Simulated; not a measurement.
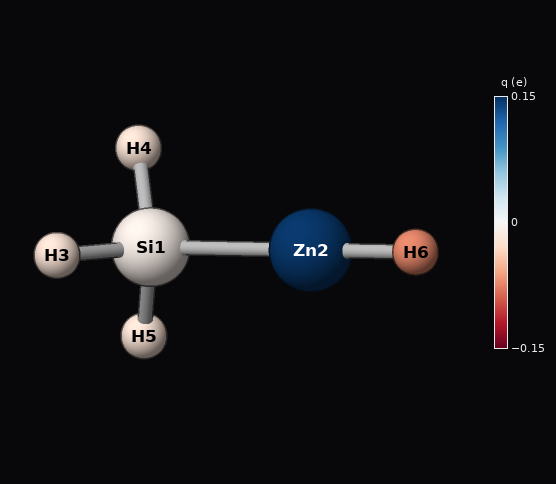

Atoms are coloured by their Mulliken charges. The geometry was computed by an optimisation with PBE0-D4/def2-TZVP. No frequency run is at hand to confirm it as a minimum. Properties computed with RKS PBE0-D4/def2-TZVP.

List the Mulliken charges.

| atom | value (e) |
| --- | --- |
| Si1 | −0.01 |
| Zn2 | 0.14 |
| H3 | −0.02 |
| H4 | −0.02 |
| H5 | −0.02 |
| H6 | −0.07 |

Mulliken values depend strongly on the basis set and can even reverse the polarity of a bond.

The PBE0-D4/def2-TZVP relaxation behind this (6 atoms in its input) needed 9.5 s of wall time on 2 threads of Arm Neoverse V2. The host was shared with other jobs. The program was a development build.
